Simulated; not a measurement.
## SiH₅BrO: geometry relaxation (part 3 of 3)

SiH₅BrO; RKS PBE0-D4/def2-SVPD. The run did not end well.

Geometry of the input (Å):
```
Br -0.0224  1.2498  -3.2821
H  0.0905  0.3187  -2.1753
Si 0.1136  0.0564  0.6825
O  0.0812  -1.1211  1.8947
H  -1.1160  0.9201  0.6941
H  1.3521  0.8554  0.9272
H  0.2033  -0.5880  -0.6876
H  -0.7025  -1.6912  1.9465
```

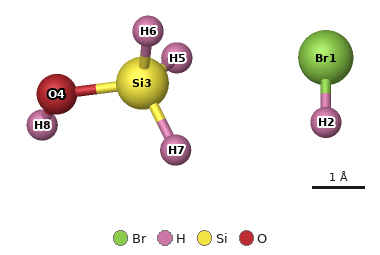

**Figure 1.** The geometry at step 52 of the log (ball-and-stick view, seen at a tilt; atoms are numbered from 1 in the order of the input).

### Trajectory as extended XYZ, continued
```
8
Properties=species:S:1:pos:R:3:forces:R:3 step=32 energy=-80027.36907
Br    0.1028    1.6411   -2.8109    0.0060  -0.1397   0.0394
H     0.1642    0.2437   -2.5058   -0.0052   0.1393  -0.0407
Si    0.0558   -0.0424    0.5939   -0.0049  -0.0081  -0.0121
O     0.1152   -0.9440    2.0055   -0.0004  -0.0008   0.0070
H    -1.1992    0.7611    0.5093    0.0017   0.0025   0.0026
H     1.2549    0.8329    0.6216   -0.0029  -0.0008   0.0004
H     0.1113   -0.9424   -0.6054    0.0031   0.0025   0.0033
H    -0.6049   -1.5500    2.1918    0.0025   0.0051   0.0002
8
Properties=species:S:1:pos:R:3:forces:R:3 step=33 energy=-80027.36946
Br    0.1060    1.6568   -2.7651    0.0103  -0.2360   0.0415
H     0.1717    0.2386   -2.5560   -0.0096   0.2371  -0.0468
Si    0.0520   -0.0481    0.5905    0.0117  -0.0006  -0.0122
O     0.1174   -0.9350    2.0119   -0.0079  -0.0023  -0.0005
H    -1.2028    0.7556    0.5039   -0.0033  -0.0070   0.0010
H     1.2493    0.8302    0.6079   -0.0017  -0.0047   0.0029
H     0.1083   -0.9591   -0.6006   -0.0054   0.0056   0.0160
H    -0.6020   -1.5390    2.2075    0.0059   0.0079  -0.0019
8
Properties=species:S:1:pos:R:3:forces:R:3 step=34 energy=-80027.37087
Br    0.1046    1.6635   -2.7577    0.0068  -0.1492   0.0267
H     0.1752    0.2430   -2.5986   -0.0061   0.1482  -0.0288
Si    0.0529   -0.0500    0.5957   -0.0041  -0.0139  -0.0307
O     0.1167   -0.9331    2.0194   -0.0010  -0.0019   0.0118
H    -1.2037    0.7504    0.5055    0.0006   0.0046   0.0065
H     1.2506    0.8276    0.6117   -0.0033  -0.0008   0.0033
H     0.1067   -0.9651   -0.5918    0.0035   0.0067   0.0133
H    -0.6029   -1.5364    2.2158    0.0036   0.0063  -0.0022
8
Properties=species:S:1:pos:R:3:forces:R:3 step=36 energy=-80027.36351 accepted=F
Br    0.0998    1.6819   -2.6177    0.0567  -0.7827  -0.1396
H     0.2061    0.2521   -2.8777   -0.0561   0.7844   0.1302
Si    0.0468   -0.0629    0.6076   -0.0030   0.0269  -0.0095
O     0.1166   -0.9108    2.0536    0.0075  -0.0118   0.0245
H    -1.2102    0.7374    0.5154   -0.0014  -0.0045  -0.0018
H     1.2420    0.8179    0.6096    0.0056   0.0006   0.0009
H     0.0993   -1.0037   -0.5551   -0.0035  -0.0099  -0.0051
H    -0.6004   -1.5120    2.2644   -0.0059  -0.0030   0.0004
8
Properties=species:S:1:pos:R:3:forces:R:3 step=37 energy=-80027.37519
Br    0.0928    1.6686   -2.6648    0.0029  -0.0396   0.0043
H     0.2049    0.2520   -2.7813   -0.0014   0.0408  -0.0122
Si    0.0487   -0.0564    0.6030   -0.0015  -0.0193   0.0145
O     0.1153   -0.9189    2.0424    0.0007   0.0158  -0.0182
H    -1.2064    0.7476    0.5137    0.0059  -0.0077  -0.0002
H     1.2471    0.8213    0.6100   -0.0079  -0.0099   0.0014
H     0.0988   -0.9906   -0.5679   -0.0020   0.0120   0.0157
H    -0.6013   -1.5237    2.2450    0.0032   0.0078  -0.0054
8
Properties=species:S:1:pos:R:3:forces:R:3 step=38 energy=-80027.37631
Br    0.0914    1.6661   -2.6523    0.0022  -0.0319   0.0047
H     0.2144    0.2588   -2.8421   -0.0010   0.0328  -0.0093
Si    0.0470   -0.0569    0.6106   -0.0010  -0.0183  -0.0037
O     0.1161   -0.9180    2.0503    0.0040   0.0114  -0.0012
H    -1.2087    0.7459    0.5233    0.0042   0.0018   0.0024
H     1.2463    0.8193    0.6161   -0.0076  -0.0032  -0.0004
H     0.0932   -0.9921   -0.5586    0.0017   0.0065   0.0078
H    -0.5999   -1.5233    2.2527   -0.0024   0.0007  -0.0003
8
Properties=species:S:1:pos:R:3:forces:R:3 step=40 energy=-80027.37760
Br    0.0849    1.6653   -2.6287    0.0013  -0.0228   0.0036
H     0.2343    0.2765   -2.9102   -0.0005   0.0229  -0.0078
Si    0.0438   -0.0634    0.6145    0.0018   0.0110   0.0029
O     0.1180   -0.9124    2.0610   -0.0050  -0.0072   0.0038
H    -1.2107    0.7418    0.5300    0.0020  -0.0018  -0.0025
H     1.2432    0.8125    0.6126   -0.0024  -0.0017  -0.0052
H     0.0850   -1.0049   -0.5485    0.0001  -0.0018   0.0019
H    -0.5985   -1.5154    2.2693    0.0025   0.0013   0.0032
8
Properties=species:S:1:pos:R:3:forces:R:3 step=41 energy=-80027.37827
Br    0.0770    1.6561   -2.5941    0.0161  -0.1319  -0.0371
H     0.2515    0.2909   -2.9798   -0.0155   0.1360   0.0292
Si    0.0423   -0.0653    0.6193   -0.0024  -0.0019  -0.0110
O     0.1185   -0.9084    2.0695   -0.0047  -0.0026   0.0062
H    -1.2123    0.7396    0.5340    0.0031   0.0040   0.0044
H     1.2430    0.8085    0.6094   -0.0028   0.0009   0.0033
H     0.0786   -1.0121   -0.5390    0.0019  -0.0065   0.0015
H    -0.5987   -1.5094    2.2808    0.0043   0.0021   0.0034
8
Properties=species:S:1:pos:R:3:forces:R:3 step=42 energy=-80027.37887
Br    0.0762    1.6631   -2.6099    0.0112  -0.0968  -0.0197
H     0.2577    0.3110   -3.0306   -0.0109   0.0946   0.0230
Si    0.0411   -0.0720    0.6284    0.0023   0.0025  -0.0080
O     0.1176   -0.9084    2.0826   -0.0047  -0.0035   0.0032
H    -1.2120    0.7351    0.5420   -0.0011   0.0003  -0.0022
H     1.2411    0.8028    0.6166    0.0012   0.0001  -0.0021
H     0.0779   -1.0234   -0.5263   -0.0010   0.0020   0.0028
H    -0.5996   -1.5083    2.2972    0.0030   0.0009   0.0029
8
Properties=species:S:1:pos:R:3:forces:R:3 step=43 energy=-80027.37946
Br    0.0710    1.6467   -2.5704    0.0081  -0.0616  -0.0276
H     0.2674    0.3305   -3.0844   -0.0080   0.0660   0.0220
Si    0.0400   -0.0755    0.6280    0.0073   0.0067  -0.0043
O     0.1170   -0.9018    2.0884   -0.0049  -0.0050   0.0006
H    -1.2116    0.7338    0.5390   -0.0054  -0.0048  -0.0016
H     1.2398    0.7996    0.6125    0.0043  -0.0029  -0.0020
H     0.0762   -1.0332   -0.5213   -0.0032   0.0010   0.0117
H    -0.5999   -1.5000    2.3083    0.0017   0.0006   0.0011
8
Properties=species:S:1:pos:R:3:forces:R:3 step=45 energy=-80027.37966
Br    0.0686    1.6490   -2.5747   -0.0001  -0.0072  -0.0031
H     0.2708    0.3385   -3.0943    0.0003   0.0093   0.0004
Si    0.0402   -0.0771    0.6298   -0.0021  -0.0042   0.0035
O     0.1163   -0.9009    2.0918    0.0030   0.0044   0.0000
H    -1.2120    0.7312    0.5387   -0.0002  -0.0005  -0.0006
H     1.2411    0.7965    0.6115    0.0019  -0.0006  -0.0002
H     0.0752   -1.0384   -0.5159   -0.0009  -0.0005   0.0006
H    -0.6003   -1.4988    2.3131   -0.0020  -0.0007  -0.0006
8
Properties=species:S:1:pos:R:3:forces:R:3 step=46 energy=-80027.37899 accepted=F
Br    0.0594    1.6473   -2.5732   -0.0015  -0.0010   0.0005
H     0.2844    0.3515   -3.1190    0.0015   0.0020  -0.0014
Si    0.0377   -0.0831    0.6348    0.0826   0.1158  -0.0539
O     0.1203   -0.8943    2.1018   -0.1249  -0.1154   0.0305
H    -1.2133    0.7285    0.5429    0.0087  -0.0119   0.0028
H     1.2435    0.7893    0.6112   -0.0497  -0.0257  -0.0129
H     0.0690   -1.0453   -0.5104   -0.0054  -0.0129   0.0152
H    -0.6012   -1.4939    2.3119    0.0887   0.0490   0.0192
8
Properties=species:S:1:pos:R:3:forces:R:3 step=47 energy=-80027.37974
Br    0.0630    1.6486   -2.5734   -0.0006  -0.0032  -0.0013
H     0.2788    0.3455   -3.1056    0.0009   0.0048  -0.0008
Si    0.0397   -0.0789    0.6310   -0.0005  -0.0019   0.0024
O     0.1164   -0.8994    2.0948    0.0008   0.0022   0.0000
H    -1.2116    0.7307    0.5394    0.0000  -0.0003  -0.0002
H     1.2417    0.7932    0.6096    0.0005  -0.0008  -0.0006
H     0.0721   -1.0426   -0.5128   -0.0006  -0.0007   0.0002
H    -0.6002   -1.4970    2.3170   -0.0007  -0.0002   0.0003
8
Properties=species:S:1:pos:R:3:forces:R:3 step=49 energy=-80027.37995
Br    0.0334    1.6434   -2.5637    0.0064  -0.0321  -0.0162
H     0.3237    0.3821   -3.1607   -0.0060   0.0325   0.0155
Si    0.0361   -0.0879    0.6354    0.0050   0.0035  -0.0004
O     0.1182   -0.8922    2.1081   -0.0070  -0.0046  -0.0019
H    -1.2107    0.7289    0.5444    0.0012   0.0005   0.0015
H     1.2437    0.7764    0.5967   -0.0048  -0.0024  -0.0004
H     0.0539   -1.0635   -0.4982    0.0000  -0.0007   0.0001
H    -0.5983   -1.4872    2.3380    0.0052   0.0032   0.0018
8
Properties=species:S:1:pos:R:3:forces:R:3 step=50 energy=-80027.37999
Br    0.0264    1.6442   -2.5682    0.0032  -0.0190  -0.0074
H     0.3369    0.3914   -3.1713   -0.0030   0.0179   0.0090
Si    0.0341   -0.0910    0.6366    0.0073   0.0075   0.0047
O     0.1196   -0.8919    2.1111   -0.0047  -0.0029  -0.0052
H    -1.2107    0.7292    0.5486   -0.0017  -0.0036  -0.0017
H     1.2423    0.7719    0.5931    0.0001  -0.0018  -0.0015
H     0.0482   -1.0686   -0.4953   -0.0034   0.0007   0.0007
H    -0.5969   -1.4852    2.3453    0.0021   0.0012   0.0014
8
Properties=species:S:1:pos:R:3:forces:R:3 step=51 energy=-80027.38006
Br    0.0104    1.6374   -2.5637    0.0023  -0.0123  -0.0072
H     0.3635    0.4031   -3.1808   -0.0024   0.0127   0.0077
Si    0.0316   -0.0925    0.6365   -0.0007  -0.0030   0.0005
O     0.1231   -0.8914    2.1118   -0.0018  -0.0003  -0.0043
H    -1.2118    0.7305    0.5540    0.0010   0.0012   0.0013
H     1.2428    0.7657    0.5841   -0.0002   0.0004   0.0001
H     0.0343   -1.0715   -0.4942    0.0004  -0.0006   0.0031
H    -0.5941   -1.4813    2.3523    0.0016   0.0020  -0.0013
8
Properties=species:S:1:pos:R:3:forces:R:3 step=52 energy=-80027.38009
Br   -0.0118    1.6329   -2.5624    0.0121  -0.0392  -0.0216
H     0.3958    0.4159   -3.1832   -0.0122   0.0396   0.0216
Si    0.0291   -0.0952    0.6350   -0.0064  -0.0071   0.0026
O     0.1267   -0.8909    2.1116    0.0007   0.0002  -0.0011
H    -1.2113    0.7332    0.5592    0.0022   0.0013   0.0010
H     1.2436    0.7574    0.5726    0.0006   0.0003  -0.0006
H     0.0194   -1.0774   -0.4930    0.0015   0.0015   0.0028
H    -0.5917   -1.4758    2.3603    0.0015   0.0034  -0.0047
8
Properties=species:S:1:pos:R:3:forces:R:3 step=54 energy=-80027.38018
Br   -0.0250    1.6317   -2.5685   -0.0008   0.0003   0.0008
H     0.4095    0.4153   -3.1677    0.0014  -0.0008  -0.0002
Si    0.0284   -0.0949    0.6342    0.0044   0.0075  -0.0119
O     0.1284   -0.8917    2.1095    0.0004  -0.0017   0.0063
H    -1.2093    0.7375    0.5616   -0.0007   0.0000   0.0023
H     1.2453    0.7543    0.5684    0.0000   0.0014  -0.0011
H     0.0138   -1.0765   -0.4939   -0.0011  -0.0012  -0.0018
H    -0.5912   -1.4757    2.3564   -0.0036  -0.0054   0.0055
8
Properties=species:S:1:pos:R:3:forces:R:3 step=55 energy=-80027.38022
Br   -0.0377    1.6276   -2.5698    0.0032  -0.0099  -0.0044
H     0.4305    0.4199   -3.1622   -0.0028   0.0098   0.0048
Si    0.0259   -0.0955    0.6329    0.0057   0.0104  -0.0103
O     0.1317   -0.8921    2.1079   -0.0016  -0.0039   0.0055
H    -1.2095    0.7410    0.5679   -0.0014  -0.0019  -0.0004
H     1.2445    0.7507    0.5600    0.0003  -0.0006  -0.0003
H     0.0027   -1.0773   -0.4950   -0.0025  -0.0002  -0.0002
H    -0.5883   -1.4743    2.3584   -0.0009  -0.0037   0.0054
8
Properties=species:S:1:pos:R:3:forces:R:3 step=56 energy=-80027.38019 accepted=F
Br   -0.0632    1.6195   -2.5722    0.0257  -0.0578  -0.0280
H     0.4712    0.4288   -3.1483   -0.0255   0.0585   0.0275
Si    0.0219   -0.0958    0.6302   -0.0020   0.0017  -0.0078
O     0.1380   -0.8927    2.1045   -0.0050  -0.0039   0.0016
H    -1.2102    0.7466    0.5777    0.0031   0.0013  -0.0002
H     1.2449    0.7434    0.5435   -0.0040  -0.0032   0.0014
H    -0.0200   -1.0783   -0.4968    0.0018   0.0016   0.0025
H    -0.5828   -1.4714    2.3614    0.0059   0.0017   0.0030
8
Properties=species:S:1:pos:R:3:forces:R:3 step=58 energy=-80027.38028
Br   -0.0632    1.6191   -2.5722    0.0125  -0.0290  -0.0140
H     0.4745    0.4334   -3.1520   -0.0125   0.0294   0.0137
Si    0.0207   -0.0970    0.6301    0.0002  -0.0017  -0.0006
O     0.1385   -0.8918    2.1056   -0.0049  -0.0007  -0.0034
H    -1.2108    0.7461    0.5776    0.0013   0.0008   0.0001
H     1.2438    0.7415    0.5416   -0.0014  -0.0012   0.0001
H    -0.0223   -1.0808   -0.4956    0.0009   0.0012   0.0024
H    -0.5812   -1.4706    2.3648    0.0039   0.0013   0.0017
8
Properties=species:S:1:pos:R:3:forces:R:3 step=59 energy=-80027.38030
Br   -0.0664    1.6189   -2.5727    0.0082  -0.0191  -0.0087
H     0.4771    0.4362   -3.1522   -0.0079   0.0191   0.0085
Si    0.0208   -0.0978    0.6300    0.0023   0.0015  -0.0016
O     0.1382   -0.8912    2.1062   -0.0040  -0.0006  -0.0022
H    -1.2099    0.7465    0.5768    0.0006  -0.0005   0.0002
H     1.2444    0.7398    0.5407   -0.0009  -0.0008  -0.0002
H    -0.0226   -1.0827   -0.4947   -0.0005   0.0008   0.0010
H    -0.5817   -1.4696    2.3657    0.0021  -0.0005   0.0029
8
Properties=species:S:1:pos:R:3:forces:R:3 step=60 energy=-80027.38033
Br   -0.0774    1.6123   -2.5698    0.0012  -0.0029  -0.0027
H     0.4942    0.4463   -3.1543   -0.0010   0.0038   0.0013
Si    0.0192   -0.0991    0.6292    0.0017   0.0011  -0.0044
O     0.1398   -0.8899    2.1065   -0.0015   0.0002   0.0001
H    -1.2094    0.7484    0.5787    0.0000   0.0010   0.0012
H     1.2447    0.7350    0.5337   -0.0008  -0.0005   0.0007
H    -0.0313   -1.0860   -0.4932    0.0002  -0.0008   0.0002
H    -0.5799   -1.4671    2.3691    0.0003  -0.0019   0.0036
8
Properties=species:S:1:pos:R:3:forces:R:3 step=61 energy=-80027.38009 accepted=F
Br   -0.1194    1.5967   -2.5767    0.0629  -0.1031  -0.0539
H     0.5630    0.4898   -3.1694   -0.0629   0.1029   0.0551
Si    0.0121   -0.1071    0.6296    0.0004   0.0010  -0.0086
O     0.1463   -0.8857    2.1121   -0.0004  -0.0028   0.0036
H    -1.2080    0.7534    0.5906    0.0007   0.0028  -0.0006
H     1.2449    0.7137    0.5088   -0.0051  -0.0039   0.0006
H    -0.0665   -1.1031   -0.4831    0.0024   0.0025   0.0023
H    -0.5726   -1.4578    2.3881    0.0021   0.0006   0.0015
8
Properties=species:S:1:pos:R:3:forces:R:3 step=63 energy=-80027.38034
Br   -0.0791    1.6128   -2.5724   -0.0002  -0.0005  -0.0001
H     0.4971    0.4488   -3.1560    0.0004   0.0008  -0.0002
Si    0.0188   -0.0997    0.6295   -0.0013  -0.0003  -0.0003
O     0.1397   -0.8898    2.1073    0.0001   0.0001   0.0003
H    -1.2093    0.7486    0.5794    0.0005   0.0001   0.0000
H     1.2447    0.7336    0.5334    0.0008   0.0006  -0.0001
H    -0.0325   -1.0871   -0.4924   -0.0003  -0.0005  -0.0003
H    -0.5794   -1.4672    2.3713    0.0000  -0.0003   0.0007
8
Properties=species:S:1:pos:R:3:forces:R:3 step=64 energy=-80027.38029 accepted=F
Br   -0.1123    1.5990   -2.5742    0.0384  -0.0653  -0.0345
H     0.5510    0.4834   -3.1677   -0.0383   0.0655   0.0348
Si    0.0131   -0.1060    0.6290   -0.0008   0.0021  -0.0033
O     0.1445   -0.8858    2.1111    0.0023  -0.0025   0.0045
H    -1.2078    0.7530    0.5875   -0.0001   0.0004  -0.0011
H     1.2448    0.7168    0.5132   -0.0020  -0.0025  -0.0005
H    -0.0598   -1.1009   -0.4850    0.0007   0.0013   0.0013
H    -0.5735   -1.4594    2.3862   -0.0001   0.0010  -0.0013
8
Properties=species:S:1:pos:R:3:forces:R:3 step=65 energy=-80027.38038
Br   -0.0949    1.6065   -2.5726    0.0063  -0.0126  -0.0065
H     0.5230    0.4661   -3.1616   -0.0062   0.0128   0.0062
Si    0.0158   -0.1031    0.6291    0.0030   0.0012  -0.0017
O     0.1421   -0.8875    2.1094   -0.0019  -0.0011   0.0005
H    -1.2087    0.7506    0.5826    0.0002  -0.0012   0.0002
H     1.2446    0.7250    0.5229   -0.0009  -0.0004   0.0003
H    -0.0454   -1.0946   -0.4887   -0.0015   0.0004   0.0010
H    -0.5765   -1.4630    2.3790    0.0010   0.0008   0.0000
8
Properties=species:S:1:pos:R:3:forces:R:3 step=67 energy=-80027.38040
Br   -0.1023    1.6031   -2.5736    0.0057  -0.0113  -0.0056
H     0.5358    0.4751   -3.1647   -0.0057   0.0113   0.0057
Si    0.0144   -0.1048    0.6290    0.0008   0.0003   0.0003
O     0.1433   -0.8866    2.1104   -0.0001  -0.0009   0.0009
H    -1.2085    0.7514    0.5847   -0.0002  -0.0005  -0.0005
H     1.2444    0.7209    0.5180   -0.0002  -0.0005  -0.0002
H    -0.0523   -1.0981   -0.4868   -0.0008   0.0005   0.0006
H    -0.5748   -1.4610    2.3831    0.0004   0.0011  -0.0012
8
Properties=species:S:1:pos:R:3:forces:R:3 step=68 energy=-80027.38042
Br   -0.1149    1.5977   -2.5749    0.0106  -0.0185  -0.0093
H     0.5553    0.4892   -3.1684   -0.0105   0.0184   0.0098
Si    0.0126   -0.1072    0.6288   -0.0019  -0.0024  -0.0006
O     0.1450   -0.8850    2.1121    0.0014   0.0002   0.0011
H    -1.2079    0.7525    0.5867    0.0010   0.0009   0.0005
H     1.2449    0.7140    0.5104   -0.0008   0.0002   0.0001
H    -0.0621   -1.1035   -0.4837    0.0004   0.0001   0.0003
H    -0.5731   -1.4576    2.3889   -0.0002   0.0012  -0.0019
8
Properties=species:S:1:pos:R:3:forces:R:3 step=69 energy=-80027.38043
Br   -0.1203    1.5936   -2.5725    0.0115  -0.0189  -0.0112
H     0.5639    0.4948   -3.1681   -0.0115   0.0195   0.0105
Si    0.0117   -0.1082    0.6278   -0.0006   0.0009   0.0010
O     0.1460   -0.8842    2.1118    0.0012  -0.0009   0.0012
H    -1.2073    0.7537    0.5875   -0.0007  -0.0007  -0.0005
H     1.2446    0.7117    0.5063    0.0002  -0.0016  -0.0006
H    -0.0665   -1.1058   -0.4834    0.0001   0.0009   0.0013
H    -0.5722   -1.4557    2.3906   -0.0002   0.0010  -0.0017
8
Properties=species:S:1:pos:R:3:forces:R:3 step=70 energy=-80027.38044
Br   -0.1280    1.5910   -2.5758    0.0121  -0.0195  -0.0102
H     0.5755    0.5036   -3.1700   -0.0120   0.0194   0.0106
Si    0.0107   -0.1100    0.6280   -0.0001   0.0008   0.0006
O     0.1471   -0.8837    2.1130    0.0008  -0.0009   0.0013
H    -1.2067    0.7543    0.5894   -0.0005  -0.0006  -0.0010
H     1.2449    0.7074    0.5023   -0.0003  -0.0015  -0.0010
H    -0.0721   -1.1093   -0.4812   -0.0001   0.0017   0.0010
H    -0.5715   -1.4535    2.3942    0.0000   0.0007  -0.0012
8
Properties=species:S:1:pos:R:3:forces:R:3 step=72 energy=-80027.38047
Br   -0.1464    1.5820   -2.5775    0.0144  -0.0211  -0.0112
H     0.6037    0.5246   -3.1690   -0.0142   0.0209   0.0115
Si    0.0080   -0.1139    0.6267    0.0014   0.0016  -0.0005
O     0.1505   -0.8815    2.1144   -0.0020  -0.0010  -0.0005
H    -1.2056    0.7560    0.5921    0.0000  -0.0008  -0.0002
H     1.2452    0.6973    0.4892   -0.0009  -0.0014  -0.0003
H    -0.0865   -1.1175   -0.4776   -0.0003   0.0012   0.0011
H    -0.5691   -1.4470    2.4018    0.0017   0.0007   0.0001
8
Properties=species:S:1:pos:R:3:forces:R:3 step=73 energy=-80027.38049
Br   -0.1523    1.5779   -2.5776    0.0125  -0.0176  -0.0099
H     0.6137    0.5316   -3.1682   -0.0124   0.0177   0.0099
Si    0.0069   -0.1148    0.6261    0.0012   0.0001   0.0002
O     0.1519   -0.8809    2.1144   -0.0026  -0.0006  -0.0011
H    -1.2055    0.7569    0.5934    0.0002  -0.0003  -0.0001
H     1.2450    0.6940    0.4845   -0.0006  -0.0006  -0.0001
H    -0.0920   -1.1196   -0.4766   -0.0004   0.0006   0.0009
H    -0.5678   -1.4451    2.4040    0.0020   0.0007   0.0002
```

### Outcome

| quantity | value |
| --- | --- |
| outcome | stopped at the time limit |
| hardware | 1 thread of Intel Xeon (Sapphire Rapids), 16 GiB of memory available, shared host |
| wall time | 4.8 min |
| peak memory | 0.32 GiB |

### Diagnosis

The run was cut off by its time limit, so the output is incomplete.
